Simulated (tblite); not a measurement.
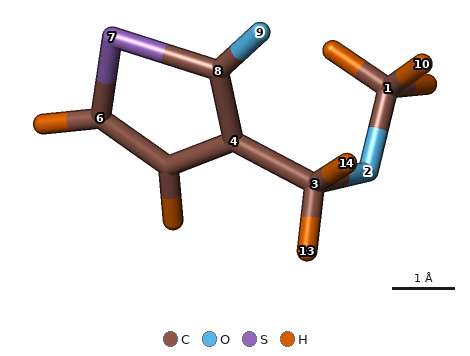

Fig. 1: The input geometry (stick view, seen at a tilt; atoms are numbered from 1 in the order of the input).

Molecular dynamics, with input and output: C$_{6}$H$_{7}$O$_{2}$S (charge −1)

- system: C$_{6}$H$_{7}$O$_{2}$S, charge −1
- method: GFN2-xTB Langevin dynamics, gas phase (tblite 0.8.0)

It belongs to a series of runs on one base structure; here: H on C replaced by CH2OCH3.

## The input
```
{"job": {"kind": "md", "xc": "GFN2-xTB", "basis": "xTB", "temperature": 300, "steps": 2000, "every": 50}, "charge": -1, "multiplicity": 1}
C      2.109287    -0.618557    -0.482295
O      1.851329     0.132992     0.670127
C      0.759989     1.052423     0.488673
C     -0.548196     0.419323     0.151767
C     -1.346490    -0.287738     1.080191
C     -2.485604    -0.804453     0.570217
S     -2.658402    -0.445998    -1.128527
C     -1.046380     0.467733    -1.143436
O     -0.628899     0.985597    -2.178072
H      2.412212     0.029007    -1.316855
H      1.223243    -1.182377    -0.795458
H      2.918752    -1.308774    -0.238933
H      0.714340     1.584317     1.446332
H      1.027941     1.760195    -0.310940
H     -1.058691    -0.399245     2.116059
H     -3.252031    -1.375499     1.059739
```

The first line tells a small driver script what to run in tblite; the rest is the geometry in Å.

Run as:
```bash
OMP_NUM_THREADS=1 python <driver script> task.json out
```

## The program's output
```
t/fs     T/K      E/eV
    0.0   244.0   -762.06934
   25.0   195.6   -761.76731
   50.0   166.9   -761.66471
   75.0   149.1   -761.52030
  100.0   195.4   -761.44854
  125.0   302.6   -761.50847
  150.0   294.7   -761.48095
  175.0   286.9   -761.66466
  200.0   275.0   -761.50245
  225.0   338.0   -761.58338
  250.0   339.6   -761.49488
  275.0   475.8   -761.39780
  300.0   432.8   -761.25023
  325.0   325.1   -761.30303
  350.0   324.0   -761.36777
  375.0   389.0   -761.43395
  400.0   413.9   -761.53522
  425.0   276.2   -761.06469
  450.0   430.4   -761.14419
  475.0   317.8   -760.99790
  500.0   452.6   -761.10606
  525.0   404.5   -761.13840
  550.0   554.9   -761.42561
  575.0   384.5   -761.16045
  600.0   435.7   -761.29820
  625.0   348.1   -761.20349
  650.0   326.5   -761.36069
  675.0   297.5   -761.01110
  700.0   326.1   -761.16693
  725.0   343.5   -761.17275
  750.0   493.5   -761.30391
  775.0   514.5   -761.23908
  800.0   404.1   -761.25980
  825.0   280.6   -761.09538
  850.0   401.8   -761.34052
  875.0   405.9   -761.36622
  900.0   471.9   -761.38923
  925.0   421.6   -761.49938
  950.0   416.1   -761.47953
  975.0   299.7   -761.45216
 1000.0   293.7   -761.41821
```

## Trajectory as extended XYZ (Å, eV, eV/Å), 13 of the 41 frames kept, from step=0 to step=40
```
16
Properties=species:S:1:pos:R:3:forces:R:3 step=0 time_fs=0.0 energy=-762.06934 temperature=244.0
C     2.1093   -0.6186   -0.4823   -0.0026   0.0048  -0.0004
O     1.8513    0.1330    0.6701    0.0015   0.0005  -0.0004
C     0.7600    1.0524    0.4887   -0.0010  -0.0021   0.0043
C    -0.5482    0.4193    0.1518    0.0008  -0.0079   0.0025
C    -1.3465   -0.2877    1.0802   -0.0064   0.0072  -0.0002
C    -2.4856   -0.8045    0.5702   -0.0016  -0.0056  -0.0017
S    -2.6584   -0.4460   -1.1285    0.0049  -0.0038   0.0009
C    -1.0464    0.4677   -1.1434   -0.0029   0.0042  -0.0051
O    -0.6289    0.9856   -2.1781    0.0015   0.0013  -0.0016
H     2.4122    0.0290   -1.3169   -0.0020  -0.0024  -0.0005
H     1.2232   -1.1824   -0.7955    0.0013  -0.0048   0.0004
H     2.9188   -1.3088   -0.2389   -0.0047   0.0028  -0.0005
H     0.7143    1.5843    1.4463    0.0028   0.0055   0.0009
H     1.0279    1.7602   -0.3109    0.0031   0.0011   0.0003
H    -1.0587   -0.3992    2.1161    0.0042  -0.0063   0.0003
H    -3.2520   -1.3755    1.0597    0.0011   0.0054   0.0009
16
Properties=species:S:1:pos:R:3:forces:R:3 step=3 time_fs=75.0 energy=-761.52030 temperature=149.1
C     2.2603   -0.3645   -0.3678    1.3976  -1.1908  -0.8994
O     1.7525    0.1088    0.8087    0.3538  -0.0396   0.3197
C     0.7238    1.0520    0.5347   -1.0252  -0.6260   1.8041
C    -0.5686    0.3484    0.1929   -0.3889   0.8306  -2.2803
C    -1.4190   -0.3640    1.0517   -0.2106   0.0885  -2.0813
C    -2.5334   -0.9067    0.4540    0.0871   0.3729   1.1166
S    -2.6232   -0.4553   -1.2331   -0.5152  -0.1131   0.3070
C    -1.0661    0.4440   -1.1476    0.6655   0.1492   0.9514
O    -0.6116    0.9927   -2.1538    0.1647   0.0585   0.0482
H     2.6151    0.4264   -1.0143   -0.2218   0.7644  -0.4891
H     1.5961   -1.0105   -0.9726   -0.0966   0.2246   0.3911
H     3.2032   -0.9220   -0.1890   -0.4890  -0.2278   0.4236
H     0.6054    1.5534    1.5390    0.0474  -0.0029  -0.7854
H     1.0936    1.7375   -0.2196   -0.3633   0.2767  -0.2543
H    -0.9810   -0.6482    1.9384    0.0716  -0.4037   2.1557
H    -3.4173   -1.2133    1.0306    0.5227  -0.1615  -0.7275
16
Properties=species:S:1:pos:R:3:forces:R:3 step=7 time_fs=175.0 energy=-761.66466 temperature=286.9
C     2.2697    0.2179   -0.5897    1.9391  -0.1957  -0.5485
O     1.8543    0.1633    0.7301   -1.0882   0.0651  -0.1144
C     0.5736    0.8871    0.7562    1.2551   0.6258   0.3633
C    -0.5900    0.1840    0.2649   -0.8469   0.1370  -2.0778
C    -1.4287   -0.6660    0.9722   -0.7493  -0.5913   1.0165
C    -2.5080   -1.1560    0.3065   -0.2897  -0.1711   1.2351
S    -2.6329   -0.5081   -1.2644    0.4243   0.6679  -1.0141
C    -1.0313    0.4939   -1.0325   -0.1028  -0.6932  -0.1080
O    -0.5538    1.1571   -1.9572   -0.3716  -0.1762   0.4510
H     2.6162    1.2426   -0.8044    0.3097   0.0331  -0.0846
H     1.5301    0.0267   -1.3383   -0.8473  -0.4008  -0.1695
H     3.1200   -0.4955   -0.8030   -0.6442   0.5632   0.5827
H     0.3792    1.1746    1.7860    0.4552   0.1816   0.3692
H     0.7390    1.7715    0.0994   -0.1572  -0.0503   0.5784
H    -1.2739   -0.8595    2.0314    0.1024  -0.1781  -0.1689
H    -3.3652   -1.6907    0.7347    0.6114   0.1830  -0.3103
16
Properties=species:S:1:pos:R:3:forces:R:3 step=10 time_fs=250.0 energy=-761.49488 temperature=339.6
C     2.3309    0.3540   -0.6860   -0.9570  -1.9691  -0.3622
O     1.8407    0.3081    0.6640    1.6837  -0.8552  -1.0490
C     0.6278    0.9283    0.8894   -2.4354  -0.5197  -0.5119
C    -0.6476    0.2745    0.3128   -0.0783  -0.5680   0.1154
C    -1.4365   -0.7010    0.9996    1.0303  -0.1976   1.0208
C    -2.4298   -1.2739    0.2838   -0.5917  -0.4991   0.6513
S    -2.5932   -0.6079   -1.3172    0.3077   0.1722   0.5014
C    -1.1053    0.4938   -0.9749    0.1558  -0.5027   0.0262
O    -0.6893    1.1619   -1.9026    0.3917   0.8953  -0.6534
H     2.1646    1.3211   -1.2036    0.0962  -0.5011   0.4981
H     1.8065   -0.5043   -1.3529    0.7712   1.7524   1.2453
H     3.3965    0.0527   -0.6207   -0.5221   0.4607  -0.0725
H     0.4500    0.9130    1.9778    0.4958   0.4529  -0.2361
H     0.7127    1.8919    0.4118   -0.2976   1.0166   0.2893
H    -1.1175   -1.0173    2.0429   -0.6731   0.2939  -1.2397
H    -3.1775   -2.0143    0.6193    0.6227   0.5685  -0.2231
16
Properties=species:S:1:pos:R:3:forces:R:3 step=13 time_fs=325.0 energy=-761.30303 temperature=325.1
C     2.3939    0.3154   -0.6885    1.6662   1.1464  -1.1851
O     1.7817    0.0727    0.4591   -0.6541  -1.4216   2.3313
C     0.6695    0.8663    0.7885   -1.4026  -0.1199  -1.2517
C    -0.6464    0.2833    0.3362   -0.3746  -1.9520   0.9327
C    -1.3061   -0.8634    0.9654    1.2605   0.0359  -0.8414
C    -2.2787   -1.4472    0.2401    0.0868   2.0131  -1.3234
S    -2.6680   -0.4922   -1.2592    0.8450  -0.5803   1.4243
C    -1.1209    0.5755   -0.9102   -0.9342   0.6704  -0.6242
O    -0.8443    1.4623   -1.7140    0.1794  -0.0833  -0.1278
H     3.0885    1.1738   -0.5732   -0.0609   0.4009  -0.2857
H     1.7899    0.4729   -1.5579   -0.7118   0.1392  -0.5195
H     3.0228   -0.5202   -0.8382    0.8421  -1.2061  -0.5915
H     0.6893    0.8688    1.8514   -0.0171   0.7174   0.9825
H     0.7426    1.8027    0.2253    0.1904   0.4481   0.6827
H    -0.8518   -1.4877    1.7432   -0.1572   0.8116   0.1872
H    -2.9556   -2.1767    0.5398   -0.7578  -1.0197   0.2096
16
Properties=species:S:1:pos:R:3:forces:R:3 step=17 time_fs=425.0 energy=-761.06469 temperature=276.2
C     2.0202    0.1171   -0.9157   -0.0974   1.1134  -1.4778
O     1.8977    0.3214    0.4065    0.5442   0.8436   3.5537
C     0.6735    0.7792    1.0110   -1.0731   1.4798  -0.5541
C    -0.5666    0.1805    0.3345    1.4677  -1.1267   3.0168
C    -1.1223   -1.0433    0.7828   -1.0107  -1.7030   0.6952
C    -2.1450   -1.5659    0.0431   -0.0705   0.7021   0.1238
S    -2.5983   -0.4802   -1.2511    0.4394   0.1629   0.4787
C    -1.1695    0.7689   -0.6911   -1.1152   0.8562  -4.0947
O    -0.9693    1.6446   -1.5493    0.0115  -0.2530   1.5858
H     2.2379    1.0768   -1.5495   -0.0726  -1.3532   0.9279
H     1.1032   -0.2991   -1.2405   -1.1021  -0.4492  -1.1294
H     2.7726   -0.6494   -0.9625    0.7521  -0.0661  -0.6828
H     0.7996    0.7399    2.1598   -0.2341  -0.7252  -1.7271
H     0.4976    1.8855    0.8243    0.7169  -0.4924  -0.0363
H    -0.8410   -1.6080    1.7064    0.2228   0.7481  -0.8134
H    -2.8358   -2.3921    0.2161    0.6211   0.2627   0.1337
16
Properties=species:S:1:pos:R:3:forces:R:3 step=20 time_fs=500.0 energy=-761.10606 temperature=452.6
C     1.6829   -0.0495   -0.9922   -0.3255  -0.7794   0.9119
O     1.8988    0.3281    0.3677   -1.0528  -0.2749   0.0015
C     0.6646    0.8328    0.9248   -1.0907   0.5581  -1.3727
C    -0.6087    0.1997    0.3792    1.5622  -0.9887   1.2903
C    -0.9558   -1.1304    0.6585    1.4601  -0.0726   2.2163
C    -2.0536   -1.5551    0.0250    0.0137  -1.2070   0.1044
S    -2.4426   -0.4742   -1.2772   -1.3269  -0.2512  -0.2849
C    -1.2889    0.7472   -0.6858    0.5940  -0.9316   0.8453
O    -1.0693    1.8059   -1.2190   -0.2381   2.3745  -1.5039
H     0.8933    0.6103   -1.3620    0.6799  -0.1232  -0.6367
H     1.2988   -1.1406   -1.1044    0.6908   1.4210   0.2732
H     2.6789    0.0716   -1.3934   -0.0487  -0.0937  -0.7710
H     0.7873    0.9707    1.9651    0.1231  -1.0757   1.4960
H     0.4793    1.8672    0.6563    0.5537   0.9186  -0.9201
H    -0.3186   -1.6550    1.4582   -1.3948   0.4172  -1.0769
H    -2.5197   -2.5086    0.2190   -0.2003   0.1088  -0.5727
16
Properties=species:S:1:pos:R:3:forces:R:3 step=23 time_fs=575.0 energy=-761.16045 temperature=384.5
C     1.9155    0.0694   -0.8820    2.0136   0.1291   0.0979
O     1.9606    0.5405    0.4474   -0.7246   0.3716  -0.0291
C     0.5952    0.9149    0.9038    0.4186   0.6304  -0.6225
C    -0.4604    0.0524    0.3155   -1.5362  -0.4227  -0.1579
C    -0.8457   -1.3155    0.5448   -0.8499   1.1745  -1.2923
C    -1.9976   -1.6668   -0.1171    0.4166  -1.8705  -1.4179
S    -2.5614   -0.5131   -1.3105    0.8465   0.6480   0.8639
C    -1.2518    0.7232   -0.6672   -0.6131  -1.2793   0.9238
O    -1.3385    1.8907   -0.9993    0.3059   0.3124  -0.2857
H     1.8158    0.8767   -1.6382    0.2009  -0.1789   0.3959
H     1.0675   -0.5572   -0.9403   -0.8082  -0.9366  -0.5559
H     2.8664   -0.5376   -1.0690   -1.0354   0.8632   0.2108
H     0.6923    0.9837    2.0213   -0.2066  -0.1534  -0.9760
H     0.2968    1.9207    0.4265    0.9226  -0.7308   0.9808
H    -0.3377   -2.0823    1.0755    0.4795   0.0145   0.6586
H    -2.2184   -2.7284   -0.5017    0.1698   1.4285   1.2055
16
Properties=species:S:1:pos:R:3:forces:R:3 step=27 time_fs=675.0 energy=-761.01110 temperature=297.5
C     2.2931    0.5204   -0.7799    0.4569  -0.8307  -1.3117
O     1.9503    0.1845    0.5448   -0.1991   0.6354  -1.0953
C     0.6479    0.7185    0.8918    0.0015  -0.3168  -2.5561
C    -0.4530    0.0854   -0.0049   -0.1352   2.7627   1.4667
C    -0.7333   -1.2072    0.3738   -0.4974  -0.3872  -0.7453
C    -1.8716   -1.7147   -0.1034   -1.0134  -2.7796  -0.8221
S    -2.6899   -0.5383   -1.1060   -0.4901  -0.1034   0.0693
C    -1.5015    0.7986   -0.6620    1.7683  -0.8658  -0.7311
O    -1.5339    1.8875   -1.2420   -0.2225  -0.0998   0.7213
H     2.0652    1.5655   -1.0836   -0.2186  -0.4223   0.4971
H     1.7795   -0.1628   -1.6302    0.9538   1.0964   1.8615
H     3.4159    0.4352   -0.8457   -0.9741  -0.2795  -0.0706
H     0.5702    0.4214    1.9165   -0.3748   0.3110   0.6729
H     0.6820    1.7855    0.6482   -0.1290   0.2054   0.6611
H     0.0110   -1.6859    0.9087    0.9435  -1.2875   1.0373
H    -2.1211   -2.8585   -0.2077    0.1301   2.3619   0.3449
16
Properties=species:S:1:pos:R:3:forces:R:3 step=30 time_fs=750.0 energy=-761.30391 temperature=493.5
C     2.2548    0.4763   -0.9179    0.3279   0.0158   2.3958
O     2.0084    0.6644    0.4994   -0.7990  -0.6374  -0.9279
C     0.5624    0.8206    0.8025    0.5213   0.6674  -0.8565
C    -0.4934   -0.1094    0.1877    0.9220   3.2898  -0.7732
C    -0.8475   -1.4248    0.3431    0.1000  -1.1707   0.8431
C    -2.0393   -1.8114   -0.1532   -0.8513  -0.8537  -0.4351
S    -2.7424   -0.5075   -1.0857    0.2091   0.5259  -0.0905
C    -1.3035    0.6366   -0.6876   -0.3363   0.9114  -0.2109
O    -1.2115    1.8244   -1.0994   -0.5790  -2.1161   0.4450
H     2.1275    1.3754   -1.4258   -0.3845   1.7742  -0.8968
H     1.5928   -0.2354   -1.2946   -1.2315  -1.2607  -0.6339
H     3.2590    0.1392   -1.0822    0.6930  -0.2368   0.3532
H     0.5730    0.9238    1.8940   -0.1227  -0.5050  -0.0622
H     0.2667    1.8490    0.3965    0.3904  -0.9876   0.3792
H    -0.1647   -2.0558    0.8589    0.1595  -0.7111   0.5593
H    -2.5951   -2.7925   -0.1196    0.9810   1.2945  -0.0886
16
Properties=species:S:1:pos:R:3:forces:R:3 step=33 time_fs=825.0 energy=-761.09538 temperature=280.6
C     1.9487    0.5970   -0.9782   -0.9875   0.4400   0.4495
O     2.0589    0.5051    0.4448   -1.4067  -0.1024  -0.5348
C     0.6724    0.6048    1.0679    1.5882   1.9481   0.9846
C    -0.5281    0.1448    0.3336   -0.2986   0.2609  -0.3507
C    -0.9887   -1.1454    0.6567    1.1003  -1.9177   1.8224
C    -1.9341   -1.7390   -0.0365   -2.0810   0.2078  -2.5303
S    -2.5660   -0.6247   -1.3035    1.0119  -0.0397   1.0877
C    -1.2857    0.7162   -0.6953   -0.3976   0.4478  -0.7500
O    -1.3760    1.7936   -1.2941    0.6093  -0.7064   0.8336
H     1.1998    1.4622   -1.1833    1.3972  -1.2080  -0.2080
H     1.4913   -0.3602   -1.3271    0.2756   0.6375  -0.1757
H     2.9585    0.7337   -1.4444   -0.9147   0.0743   0.5834
H     0.7688    0.0298    2.0007    0.0652  -0.2135  -0.3234
H     0.7096    1.7076    1.4759   -0.6083  -1.2426  -1.0401
H    -0.6229   -1.8290    1.4638    0.4382   1.0703  -0.3212
H    -2.3434   -2.7402   -0.0970    0.2085   0.3433   0.4728
16
Properties=species:S:1:pos:R:3:forces:R:3 step=37 time_fs=925.0 energy=-761.49938 temperature=421.6
C     2.1117    0.4547   -0.5939   -2.2026  -0.0565   0.4356
O     1.7709    0.4120    0.7746    0.0989  -1.0028   0.3714
C     0.3820    0.6047    1.1781    0.2133  -0.6462  -0.6595
C    -0.7067   -0.0414    0.3815    0.8050   1.5200  -0.4741
C    -1.3032   -1.2816    0.5919    0.1168  -0.4948  -0.4476
C    -2.1244   -1.7107   -0.4200    0.5116  -0.2178   1.4104
S    -2.4016   -0.4093   -1.5632    0.1973  -0.5329  -0.0413
C    -1.1012    0.6958   -0.7255   -0.9855  -0.2101  -0.6181
O    -0.9062    1.8166   -1.1983    0.1715  -0.5716   0.4431
H     2.2462    1.4743   -0.8695    0.2912   0.9753  -0.5165
H     1.2937    0.0418   -1.2283    0.3942   0.0744   0.3334
H     2.9853   -0.1185   -0.7080    1.1366  -0.6528  -0.1905
H     0.3730    0.2360    2.2008    0.0632   0.3416   0.2214
H     0.2222    1.6491    1.0310   -0.2096   1.1600   0.5895
H    -1.0057   -1.7729    1.5141   -0.2699  -0.5580  -0.3844
H    -2.5009   -2.7402   -0.4232   -0.3319   0.8723  -0.4727
16
Properties=species:S:1:pos:R:3:forces:R:3 step=40 time_fs=1000.0 energy=-761.41821 temperature=293.7
C     2.0150    0.0858   -0.2416    1.5571   0.7822   1.1616
O     1.6255   -0.1308    1.0938   -0.8289   0.4221  -0.2617
C     0.3062    0.4911    1.2685    1.4133   1.5830  -1.0100
C    -0.6641    0.0530    0.2867   -1.4953  -1.0758  -1.2559
C    -1.1230   -1.2533    0.2288   -0.6440  -1.9183   0.6905
C    -1.9695   -1.5948   -0.7798    0.1682   0.6504   0.1623
S    -2.2819   -0.1870   -1.7466   -0.4033   0.4521  -0.7950
C    -1.2195    0.8356   -0.7663    1.0522  -0.0981   2.0259
O    -1.0471    2.0463   -0.8506   -0.2115   0.9967  -1.0225
H     2.2500    1.2413   -0.3447   -0.3882  -1.9875  -0.3545
H     1.2486   -0.2870   -0.9001   -0.2095   0.3310  -0.5079
H     2.9212   -0.5461   -0.3436   -0.1871   0.6276  -0.2562
H     0.0530    0.3036    2.2965   -0.1364   0.1607   0.4185
H     0.4283    1.5842    0.9583    0.0820  -0.6171   1.1416
H    -0.8760   -1.9962    0.9981    0.0865   0.2526  -0.2651
H    -2.6549   -2.3882   -0.9509    0.1449  -0.5616   0.1286
```

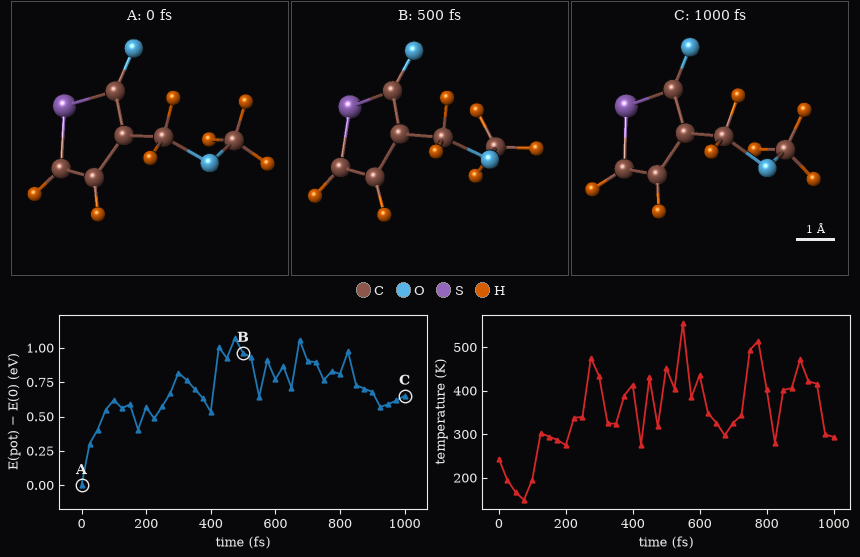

Fig. 2: Frames of the molecular dynamics (ball-and-stick, seen at a tilt) above the curves, on which the letters mark them. The trajectory kept here has 41 frames over 1000 fs. The temperature starts at 244 K, ranges from 149 to 555 K and averages 394 K over the second half. The potential energy ends 0.651 eV above its first value. After an unweighted best fit of the last frame on the first, the root-mean-square displacement is 0.19 Å, and H12 has moved furthest (0.33 Å).

## Key numbers

```tsv
quantity	value
outcome	finished
mean temperature over the second half	394 K
trajectory	41 frames kept, 1000 fs
hardware	1 CPU thread, shared host
wall time	50 s
peak memory	0.19 GiB
```
